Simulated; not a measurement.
**SmRhO3: a trial structure relaxed**

Where does this trial cell of SmRhO3 go when cell and atoms are let free?

Method: DFT PBE, scalar-relativistic, plane waves, PAW; 4f electrons in the core of a trivalent norm-conserving potential.

**1. The structure to begin with**

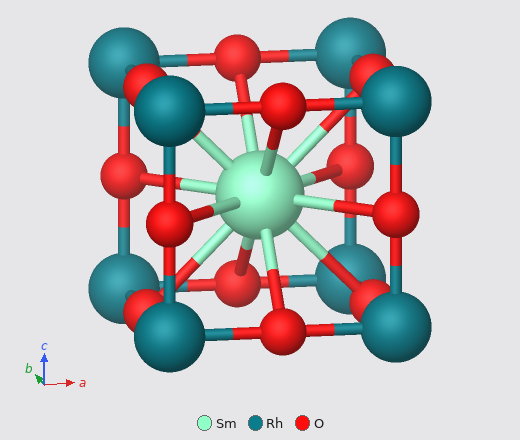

Start, viewed slightly off an axis; samarium green, rhodium blue, oxygen red. Atoms on the faces are drawn again on the opposite ones.

Structure file:

```cif
data_structure
_symmetry_space_group_name_H-M 'Pm-3m'
_symmetry_Int_Tables_number 221
_cell_length_a 3.8104
_cell_length_b 3.8104
_cell_length_c 3.8104
_cell_angle_alpha 90.000
_cell_angle_beta 90.000
_cell_angle_gamma 90.000
_cell_volume 55.32
loop_
_atom_site_label
_atom_site_type_symbol
_atom_site_symmetry_multiplicity
_atom_site_Wyckoff_symbol
_atom_site_fract_x
_atom_site_fract_y
_atom_site_fract_z
_atom_site_occupancy
Sm1 Sm 1 b 0.50000 0.50000 0.50000 1
Rh1 Rh 1 a 0.00000 0.00000 0.00000 1
O1 O 3 d 0.50000 0.00000 0.00000 1
```

A structure generator made this guess: species swapped into a database cell of EuH3Pd (Pm-3m, No. 221), with Sm on the Eu sites, O on the H sites and Rh on the Pd sites. Lengths come from tabulated atomic sizes and are only a guess.

**2. Probe: one point on a coarse mesh**

The input, input.yaml:

```yaml
crystal:
  lattice:
    - [3.81036104, 0.0, 0.0]
    - [0.0, 3.81036104, 0.0]
    - [0.0, 0.0, 3.81036104]
  atoms:
    - { symbol: Sm, position: [0.5, 0.5, 0.5] }
    - { symbol: Rh, position: [0.0, 0.0, 0.0], spin: 1.0 }
    - { symbol: O, position: [0.5, 0.0, 0.0] }
    - { symbol: O, position: [0.0, 0.5, 0.0] }
    - { symbol: O, position: [0.0, 0.0, 0.5] }
basis:
  ecutwfc: 690
kpoints:
  mp_grid: { grid: [4, 4, 4] }
hamiltonian:
  xc: pbe
  pseudopotentials:
    kind: paw
    paw: { Sm: "pseudopotentials/pbe/nc/lanthanide_3plus/Sm.nc.paw" }
scf:
  occupations: { method: gaussian, width: 0.1 }
  lower_state_search: "off"
output:
  forces: true
  stress: true
  eigenvalues: true
  populations: true
magnetization:
  spin_polarized: true
```

Started as:

```sh
dft run input.yaml --threads 1 --pin off --max-ram 2560MiB --backend cpu --events-out ev --progress --plain --runs-dir out
```

Log, cut to the lines that bear on the results:

```text
Warning: RAYON_NUM_THREADS=1 ignored (pool sized by the plan → 1); use --threads N
Sm: read from a norm-conserving record beside PAW files; such a site has no one-centre terms, and under a hybrid no exact exchange with its core (scaled_semilocal), whatever hamiltonian.pseudopotentials.frozen_core_exchange says
[...]
Pseudopotentials: kind: paw
Pseudopotential: Sm, nc, valence charge 11, recommended cutoff 680.284656 eV (normal), <dir>
Pseudopotential: Rh, paw, valence charge 17, recommended cutoff 420 eV (normal), Rh.paw
Pseudopotential: O, paw, valence charge 6, recommended cutoff 420 eV (normal), O.paw
Functional definition: PBE
[...]
Crystal: 5 atoms, lattice volume = 55.322 Å³
Basis set: ecut = 690 eV, 2301 PW (Γ), exchange–correlation on 72×72×72 points (8 copies of the dense FFT grid, shifted against one another)
Bands: 29, of which v1, the nominal top of the filled ones, is band 23 counted from 1 (22 counted from 0)
Symmetry: 48 space group operations
Space group: Pm-3m (ITA 221), of the structure as read, at distance tolerance 3.8e-5 Å
Magnetic group: BNS 221.92 (UNI 1594), of the structure as read, at distance tolerance 3.8e-5 Å
k-points: 10 of 64
[...]
Starting moments: Σ|m| = 1 μB on 1 of 5 sites
[...]
SCF iter   1: F=—  HF=-9197.318163 eV  |F-HF|=—  |Δ(HF+E_count)|=         —  Δρ=8.30e-2 (↑8.30e-2 ↓5.36e-2)  dr2=9.65e0  dr2_m=2.68e-1  M=0.356 μB ∫|m|=0.468 μB  β_m=0.30  ethr=3.10e-3  ⟨swp⟩=7.2  Hψ=2548  notcnv=0
[...]
WARN: the starting moments were not kept: the SCF closed with an absolute magnetisation of 7.4e-6 μB, where they sum to 1 μB in size (1 site). That is at most 0.1 of that sum. Measured as dr2_m measures the in/out step, that magnetisation stands 1.5e-11 eV from none, at or under the [...]
SCF converged after 15 iterations
Magnetization: 0.0000 μB (23.0000 up, 23.0000 down)
Absolute magnetization: 0.0000 μB (∫|ρ↑−ρ↓|, with the PAW one-centre terms)
Spin contamination: 0.0000 ħ² per cell (⟨S²⟩ above its minimum at these occupations)
Per-site moments (μB) at R_I (Å): [(3.8531619139877397e-7, 1.1114120036881232), (3.497964902787198e-6, 0.7858869645000001), (-3.0387263300674577e-7, 0.7858869645000001), (-3.0387263316369214e-7, 0.7858869645000001), (-3.0387263292374734e-7, 0.7858869645000001)]
Free energy (F): -9196.144140 eV
[...]
E sigma→0 (E₀):  -9196.137846 eV
Entropy (-TS):   -0.012588 eV (-2.518 meV/atom)
Fermi energy:    16.388476 eV
[...]
--- Forces (eV/Å), atoms counted from 1 ---
  atom   1  Sm     0.00000000    -0.00000000     0.00000000
  atom   2  Rh    -0.00000000     0.00000000    -0.00000000
  atom   3  O      0.00000000    -0.00000000    -0.00000000
  atom   4  O      0.00000000     0.00000000     0.00000000
  atom   5  O      0.00000000     0.00000000     0.00000000
[...]
--- Stress (GPa, compression-positive) ---
       24.779129      -0.000000       0.000000
       -0.000000      24.779129      -0.000000
        0.000000       0.000000      24.779129
  P = ⅓ Tr σ = 24.7791 GPa (247.791 kbar)
--- Band table (eV; the first three rows and the last of 20) ---
[...]
--- Löwdin populations: 5 sites ---
  site symbol       q [e]    m [muB]
     0     Sm      9.9376     0.0000
     1     Rh     15.8646     0.0000
     2      O      6.6747    -0.0000
     3      O      6.6747    -0.0000
     4      O      6.6747    -0.0000
  spilling = 0.003779 (of n_electrons = 46.000000)
```

It took 8 s on 1 thread of Arm Neoverse V1, shared host; peak memory 0.37 GiB.

Site by site:

```
atom  Löwdin electrons
 Sm1              9.94
 Rh2             15.86
  O3              6.67
  O4              6.67
  O5              6.67
```

The Löwdin counts miss 0.17 of the 46 electrons, which the atomic orbitals do not span, so they are no charges.

From the probe: pressure 24.8 GPa, largest force 0.00 eV/Å, gap on this mesh none (metal). A guess like this is first relaxed loosely on the coarse mesh.

**3. Rough relaxation on the coarse mesh**

input.yaml, as its differences from that of step 2:

```diff
@@ -30 +30,6 @@
   spin_polarized: true
+relax:
+  adjacent_minimum: "off"
+  f_tol: 0.04
+  max_steps: 70
+  cell: { stress_tol: 0.4 }
```

Started as:

```sh
dft run input.yaml --threads 1 --pin off --max-ram 2560MiB --backend cpu --events-out ev --progress --plain --runs-dir out
```

Log:

```text
Warning: RAYON_NUM_THREADS=1 ignored (pool sized by the plan → 1); use --threads N
Sm: read from a norm-conserving record beside PAW files; such a site has no one-centre terms, and under a hybrid no exact exchange with its core (scaled_semilocal), whatever hamiltonian.pseudopotentials.frozen_core_exchange says
Engine: dft, aarch64-unknown-linux-gnu
[... 5 set-up lines as earlier in the session ...]
  parameter kappa = 0.804
  parameter beta = 0.06672455060314922
  exchange = pbe_x(kappa = kappa, mu = beta*pi^2/3)
  correlation = pbe_c(beta = beta)
Crystal: 5 atoms, lattice volume = 55.322 Å³
Basis set: ecut = 690 eV, 2301 PW (Γ), exchange–correlation on 72×72×72 points (8 copies of the dense FFT grid, shifted against one another)
Bands: 29, of which v1, the nominal top of the filled ones, is band 23 counted from 1 (22 counted from 0)
[... 2 set-up lines as earlier in the session ...]
Magnetic group: BNS 221.92 (UNI 1594), of the structure as read, at distance tolerance 3.8e-5 Å
k-points: 10 of 64
Non-local potential: Sm, projectors of the file, l = 0: 2, l = 1: 2, l = 2: 2, l = 3: 1
Non-local potential: Rh, projectors of the file, l = 0: 3, l = 1: 2, l = 2: 2, l = 3: 1
Non-local potential: O, projectors of the file, l = 0: 2, l = 1: 2, l = 2: 1
PAW form: soft (Blöchl's): semilocal exchange-correlation on the pseudo side does not see the compensation charge
PAW one-centre angular grid: Rh, 590 points (default); XC on 64 Gauss nodes
PAW one-centre angular grid: O, 110 points (default); XC on 64 Gauss nodes
Initial density: superposition of atomic densities (chi_scale 0.1, normalization cell, long waves kept (reshape's long-wave potential 0.00 eV rms))
Starting moments: Σ|m| = 1 μB on 1 of 5 sites
Initial wavefunctions: pseudopotential atomic-orbital guess
Functional: x = pbe(κ = 0.804, μ = 0.2195149727645171), c = pbe(β = 0.06672455060314922)
SCF iter   1: F=—  HF=-9197.318163 eV  |F-HF|=—  |Δ(HF+E_count)|=         —  Δρ=8.30e-2 (↑8.30e-2 ↓5.36e-2)  dr2=9.65e0  dr2_m=2.68e-1  M=0.356 μB ∫|m|=0.468 μB  β_m=0.30  ethr=3.10e-3  ⟨swp⟩=7.2  Hψ=2548  notcnv=0
preconditioner: auto → Kerker (q_TF=auto, 2.646 Å⁻¹)  [metal: Δε(μ)=0.084 eV  Ē_g=13.009 eV  σ=0.100 eV  W_gap=0.41  n_scr=18 (ndim 8)  ℏωp=30.0 eV  f_vac=0.000  D(μ)=1.55/eV (n_scr^D=6)]
spin=Collinear: Kerker preconditioning applied to the charge; magnetization (m = ρ↑ − ρ↓) channel mixes plain (no charge-response kernel on spin).
SCF iter   2: F=—  HF=-9196.330574 eV  |F-HF|=—  |Δ(HF+E_count)|=   9.88e-1  Δρ=4.41e-2 (↑4.41e-2 ↓4.16e-2)  dr2=1.46e0  dr2_m=1.52e-1  M=0.336 μB ∫|m|=0.399 μB  β_m=0.30  ethr=3.10e-3  ⟨swp⟩=2.1  Hψ=1065  notcnv=0  defer=12
SCF iter   3: F=—  HF=-9196.162138 eV  |F-HF|=—  |Δ(HF+E_count)|=   1.68e-1  Δρ=2.67e-2 (↑2.54e-2 ↓2.67e-2)  dr2=3.60e-1  dr2_m=1.11e-1  M=0.256 μB ∫|m|=0.317 μB  β_m=0.30  ethr=3.10e-3  ⟨swp⟩=2.1  Hψ=970  notcnv=0  defer=16
SCF iter   4: F=—  HF=-9196.122668 eV  |F-HF|=—  |Δ(HF+E_count)|=   3.95e-2  Δρ=1.68e-2 (↑8.95e-3 ↓1.68e-2)  dr2=5.12e-2  dr2_m=7.03e-2  M=0.245 μB ∫|m|=0.279 μB  β_m=0.30  ethr=7.82e-4  ⟨swp⟩=2.6  Hψ=1087  notcnv=0  defer=20
SCF iter   5: F=—  HF=-9196.126882 eV  |F-HF|=—  |Δ(HF+E_count)|=   4.21e-3  Δρ=9.44e-3 (↑8.89e-3 ↓9.44e-3)  dr2=6.63e-3  dr2_m=3.93e-2  M=0.234 μB ∫|m|=0.262 μB  β_m=0.30  ethr=1.11e-4  ⟨swp⟩=2.0  Hψ=1065  notcnv=0  defer=20
SCF iter   6: F=—  HF=-9196.132744 eV  |F-HF|=—  |Δ(HF+E_count)|=   5.86e-3  Δρ=7.51e-3 (↑7.51e-3 ↓6.33e-3)  dr2=2.14e-3  dr2_m=2.38e-2  M=0.219 μB ∫|m|=0.242 μB  β_m=0.30  ethr=1.44e-5  ⟨swp⟩=2.2  Hψ=949  notcnv=0  defer=20
SCF iter   7: F=—  HF=-9196.136305 eV  |F-HF|=—  |Δ(HF+E_count)|=   3.56e-3  Δρ=5.85e-3 (↑5.85e-3 ↓5.23e-3)  dr2=6.06e-4  dr2_m=1.54e-2  M=0.201 μB ∫|m|=0.221 μB  β_m=0.30  ethr=4.64e-6  ⟨swp⟩=2.0  Hψ=753  notcnv=0  defer=20
Mixer restart at iter 7: flushing history
spin-set hold released at iteration 7 (site moments contracting): the magnetisation degrees of freedom join the quasi-Newton model from the next iteration; the mixer history was flushed
SCF iter   8: F=—  HF=-9196.138530 eV  |F-HF|=—  |Δ(HF+E_count)|=   2.23e-3  Δρ=4.67e-3 (↑4.67e-3 ↓4.37e-3)  dr2=2.91e-4  dr2_m=1.02e-2  M=0.183 μB ∫|m|=0.200 μB  β_m=0.52  ethr=1.32e-6  ⟨swp⟩=2.0  Hψ=755  notcnv=0  defer=20
SCF iter   9: F=—  HF=-9196.143130 eV  |F-HF|=—  |Δ(HF+E_count)|=   4.60e-3  Δρ=1.63e-3 (↑1.63e-3 ↓1.53e-3)  dr2=3.27e-5  dr2_m=1.26e-3  M=0.107 μB ∫|m|=0.116 μB  β_m=0.82  ethr=6.34e-7  ⟨swp⟩=2.8  Hψ=1047  notcnv=0  defer=20
SCF iter  10: F=—  HF=-9196.144092 eV  |F-HF|=—  |Δ(HF+E_count)|=   9.62e-4  Δρ=6.79e-4 (↑6.08e-4 ↓6.79e-4)  dr2=8.58e-6  dr2_m=2.07e-4  M=0.050 μB ∫|m|=0.055 μB  β_m=0.91  ethr=7.10e-8  ⟨swp⟩=3.0  Hψ=1122  notcnv=0  defer=20
SCF iter  11: F=—  HF=-9196.144352 eV  |F-HF|=—  |Δ(HF+E_count)|=   2.60e-4  Δρ=2.55e-4 (↑1.19e-4 ↓2.55e-4)  dr2=5.41e-5  dr2_m=3.75e-6  M=0.001 μB ∫|m|=0.002 μB  β_m=0.84  ethr=1.87e-8  ⟨swp⟩=3.1  Hψ=1361  notcnv=0  defer=20
SCF iter  12: F=—  HF=-9196.144139 eV  |F-HF|=—  |Δ(HF+E_count)|=   2.13e-4  Δρ=1.08e-4 (↑1.08e-4 ↓4.56e-5)  dr2=7.85e-6  dr2_m=1.34e-6  M=-0.002 μB ∫|m|=0.002 μB  β_m=0.85  ethr=1.87e-8  ⟨swp⟩=2.8  Hψ=1117  notcnv=0  defer=20
SCF iter  13: F=—  HF=-9196.144139 eV  |F-HF|=—  |Δ(HF+E_count)|=   2.40e-7  Δρ=3.20e-5 (↑3.20e-5 ↓1.62e-5)  dr2=6.86e-7  dr2_m=1.62e-7  M=0.000 μB ∫|m|=0.000 μB  β_m=0.92  ethr=1.71e-8  ⟨swp⟩=2.2  Hψ=943  notcnv=0  defer=20
iter 14 did not close the SCF: its close was put off for a magnetic moment that had not settled (scf_convergence_deferred on its scf_iter line)
SCF iter  14: F=-9196.144140 eV  HF=-9196.144140 eV  |F-HF|=4.84e-9  |Δ(HF+E_count)|=   1.41e-7  Δρ=6.27e-6 (↑6.02e-6 ↓6.27e-6)  dr2=4.22e-8  dr2_m=9.27e-9  M=0.000 μB ∫|m|=0.000 μB  β_m=0.96  ethr=2.17e-10  ⟨swp⟩=8.8  Hψ=2604  notcnv=0
SCF iter  15: F=-9196.144140 eV  HF=-9196.144140 eV  |F-HF|=2.71e-10  |Δ(HF+E_count)|=   1.99e-8  Δρ=9.55e-7 (↑6.90e-7 ↓9.55e-7)  dr2=1.47e-9  dr2_m=4.32e-11  M=0.000 μB ∫|m|=0.000 μB  ethr=9.18e-11  ⟨swp⟩=2.4  Hψ=1883  notcnv=0
WARN: the starting moments were not kept: the SCF closed with an absolute magnetisation of 7.4e-6 μB, where they sum to 1 μB in size (1 site). That is at most 0.1 of that sum. Measured as dr2_m measures the in/out step, that magnetisation stands 1.5e-11 eV from none, at or under the dr2_threshold of 1.0e-7 eV: it is no larger than a step whose dr2_m would equal this threshold. The system may hold no moment; this SCF shows only that its start led to no more than that. To try another start: raise the starting moments (crystal.atoms[].spin, magnetization.per_species, magnetization.initial_magnetization, or on a non-collinear deck that types none of these the spinor_matrix: blocks that start its atoms; where the total moment is fixed, keep their sum and leave initial_magnetization as it is; typed ones take the place of any that the run laid by itself, positive ones on a crystal's lanthanoids without a Hubbard term where scf.initial_density.shell_occupations: [] is typed) or, if the notice of its spin-set hold's release reads "site moments contracting" or "site moments show no strong build", lengthen the hold (scf.mixing.spin_hold: { on: { confirm: 4 } }). Each may lead to a state that holds a moment. A second SCF, from the converged charge density, with the starting moments and any scf.initial_density.shell_occupations laid on it anew, would have followed, and was not run: the deck does not ask for one (magnetization.retry_lost_moments is false, the default). To let it run, set magnetization.retry_lost_moments: true and run the deck again, where that key's refused combinations let it; where memory then withholds it, that run's warning says so.
SCF 1 converged in 15 iterations: F = -9196.144140 eV  dr2 = 1.47e-9
relax step   1: F+E_penalty+E_count = -9196.14413959 eV  Δ(F+E_penalty+E_count) = +0.000e0 eV  max|allowed force component| = 1.887e-29 eV/Å  Δτ_max = 0.0000 Å  P = +24.779 GPa  Ω = 55.322 Å³  (15 SCF iters, dr2 threshold 1.00e-7 eV, accepted)
[... 22 lines left out ...]
relax step   2: F+E_penalty+E_count = -9196.57065145 eV  Δ(F+E_penalty+E_count) = -4.265e-1 eV  max|allowed force component| = 2.754e-30 eV/Å  Δτ_max = 0.0000 Å  P = +1.501 GPa  Ω = 60.941 Å³  energy of the carried Pulay correction = -4.749e-4 eV  (10 SCF iters, dr2 threshold 5.00e-7 eV, accepted)
[... 17 lines left out ...]
relax step   3: F+E_penalty+E_count = -9196.57279392 eV  Δ(F+E_penalty+E_count) = -2.142e-3 eV  max|allowed force component| = 3.714e-30 eV/Å  Δτ_max = 0.0000 Å  P = +0.241 GPa  Ω = 61.342 Å³  energy of the carried Pulay correction = -5.071e-4 eV  (8 SCF iters, dr2 threshold 5.00e-7 eV, accepted)
[... 13 lines left out ...]
relax step   4: F+E_penalty+E_count = -9196.57377428 eV  Δ(F+E_penalty+E_count) = -9.804e-4 eV  max|allowed force component| = 2.827e-30 eV/Å  Δτ_max = 0.0000 Å  P = +0.273 GPa  Ω = 61.342 Å³  stress off target by 2.73e-1 GPa  SCF on the basis re-selected at this cell (its energy is not comparable with the rows above)  (6 SCF iters)
basis re-selected at this cell: Δ(F+E_penalty+E_count) = -9.804e-4 eV, ΔP = +0.032 GPa vs the last step (what re-selecting the basis moved, of the pressure what is left beyond the Pulay correction that the steps carried, after the strain that the cell walked since its last selection, with what the two solves' SCF thresholds leave and, on support functions, any second-order correction that the steps lacked; it is no measure of the basis error at this ecutwfc). This SCF's stress stands 2.73e-1 GPa from its target on what of the cell is left free (relax.cell.stress_tol is 4.00e-1 GPa) and its largest allowed force component is 2.83e-30 eV/Å (relax.f_tol is 4.00e-2 eV/Å): within both
SCF converged after 6 iterations
Magnetization: -0.0000 μB (23.0000 up, 23.0000 down)
Absolute magnetization: 0.0000 μB (∫|ρ↑−ρ↓|, with the PAW one-centre terms)
Spin contamination: 0.0000 ħ² per cell (⟨S²⟩ above its minimum at these occupations)
Per-site moments (μB) at R_I (Å): [(1.1219662121065431e-7, 1.1503481371445266), (-1.2461750230198306e-5, 0.8134189685002073), (-1.5292875587063762e-6, 0.8134189685002073), (-1.5292875585688695e-6, 0.8134189685002073), (-1.5292875586836006e-6, 0.8134189685002073)]
Free energy (F): -9196.573774 eV
Harris-Foulkes:  -9196.573774 eV  (|F-HF|=2.29e-10)
Internal energy: -9196.560648 eV  (E = F + TS)
E sigma→0 (E₀):  -9196.567211 eV
Entropy (-TS):   -0.013126 eV (-2.625 meV/atom)
Fermi energy:    14.240396 eV
--- Per-component energies (eV) ---
  E_band       = -209.767782
  E_kinetic    = 1353.998015
  E_local      = -3668.232067  (includes V_loc(G=0)·N_el)
  E_nonlocal   = 533.933822
  E_hartree    = 1347.740456
  E_xc         = -713.895370
  E_vxc        = -746.672995  (∫ρ·V_xc dr)
  E_paw        = -4061.467995  (= ΣΔE_a)
  E_vpaw       = -378.277140  (= ΣTr[D̂ρ^β])
  E_aug_tail   = 0.000845  (compensation charges beyond the density's cutoff)
  E_ewald      = -3988.638354
  E_smearing   = -0.013126  (= −TS)
  E_closure    = 0.000000  (closes the sum)
  Σ components = -9196.573774   (vs F -9196.573774, Δ=0.00e0)
--- Forces (eV/Å), atoms counted from 1 ---
  atom   1  Sm     0.00000000     0.00000000     0.00000000
  atom   2  Rh     0.00000000     0.00000000    -0.00000000
  atom   3  O     -0.00000000    -0.00000000     0.00000000
  atom   4  O     -0.00000000     0.00000000    -0.00000000
  atom   5  O      0.00000000    -0.00000000    -0.00000000
  max |Σ_I F_I| component: 2.63e-30 eV/Å
--- Stress (GPa, compression-positive) ---
        0.272826       0.000000      -0.000000
        0.000000       0.272826       0.000000
       -0.000000       0.000000       0.272826
  P = ⅓ Tr σ = 0.2728 GPa (2.728 kbar)
--- Band table (eV; the first three rows and the last of 20) ---
  k-point 0 ↑: bands = ["-64.9450", "-32.8872", "-32.8872", "-32.8872", "-27.9913", "-7.1818", "-7.1818", "-7.1818", "-5.5465", "-4.5207", "-4.5207", "8.9003", "8.9003", "8.9003", "10.8763", "10.8763", "10.8763", "11.4111", "11.4111", "11.4111", "11.5157", "11.5157", "11.5157", "13.8686", "13.8686", "15.0991", "15.0991", "16.8675", "17.6389"]
[... 3 lines left out ...]
--- Relaxed structure (3 steps of the walk, 3 accepted, 1 SCFs on fresh bases) ---
  F+E_penalty+E_count = -9196.57377428 eV   max|allowed force component| = 2.827e-30 eV/Å   (the final SCF, on the basis selected at the relaxed cell)
  cell:  # Å, volume = 61.3424 Å³
    - [3.9438495442434296, 8.345696425678021e-34, 5.135813185032629e-34]
    - [8.345696425678021e-34, 3.9438495442434296, 0.0]
    - [5.135813185032629e-34, 0.0, 3.9438495442434296]
  atoms:
    - { symbol: Sm, position: [0.5, 0.5, 0.5] }
    - { symbol: Rh, position: [1.053011514863518e-37, 1.1056620905789872e-36, 4.2120460593460815e-37] }
    - { symbol: O, position: [0.5, -2.0533724539324417e-36, -1.1583126663213103e-36] }
    - { symbol: O, position: [9.582404785021247e-36, 0.5, -1.1583126663210707e-36] }
    - { symbol: O, position: [9.055899027601841e-36, -2.3166253326415908e-36, 0.5] }
--- Löwdin populations: 5 sites ---
  site symbol       q [e]    m [muB]
     0     Sm      9.8408     0.0000
     1     Rh     15.8801    -0.0000
     2      O      6.7010    -0.0000
     3      O      6.7010    -0.0000
     4      O      6.7010    -0.0000
  spilling = 0.003827 (of n_electrons = 46.000000)
```

Run time: 26 s. Hardware: 1 thread of Arm Neoverse V1, shared host; peak memory 0.39 GiB.

The steps of the relaxation:

| step | E - E(step 1) (eV/cell) | largest force component (eV/Å) | pressure (GPa) | volume (Å³) |
| --- | --- | --- | --- | --- |
| 1 | 0.0000 | 0.0000 | 24.78 | 55.32 |
| 2 | -0.4265 | 0.0000 | 1.50 | 60.94 |
| 3 | -0.4287 | 0.0000 | 0.24 | 61.34 |
| 4 | -0.4296 | 0.0000 | 0.27 | 61.34 |

Step 1 is the start. Step 4 repeats the geometry before it on a plane-wave basis chosen anew for that cell, so its energy need not be comparable with the rows above.

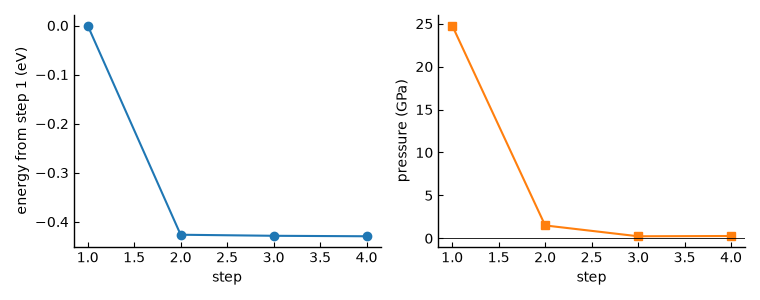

Energy and pressure along the relaxation.

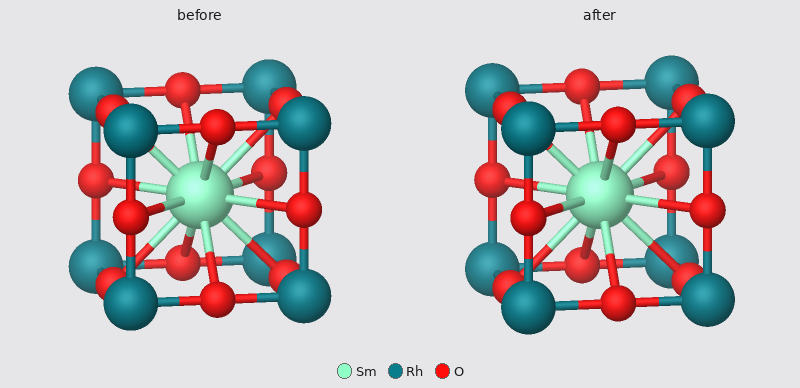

Before and after, at one scale.

|  | before | after | change |
| --- | --- | --- | --- |
| a (Å) | 3.810 | 3.944 | +3.5 % |
| b (Å) | 3.810 | 3.944 | +3.5 % |
| c (Å) | 3.810 | 3.944 | +3.5 % |
| volume (Å³/atom) | 11.06 | 12.27 | +10.9 % |
| shortest distance (Å) | 1.905 | 1.972 | +3.5 % |
| space group (0.01 Å) | Pm-3m | Pm-3m | same |

Forces and stress were held to the start's 48 operations: a distortion of lower symmetry was not tested.

Site by site:

```
atom  Löwdin electrons
 Sm1              9.84
 Rh2             15.88
  O3              6.70
  O4              6.70
  O5              6.70
```

The Löwdin counts miss 0.18 of the 46 electrons, which the atomic orbitals do not span, so they are no charges.

(Part 1 of 2 ends here.)
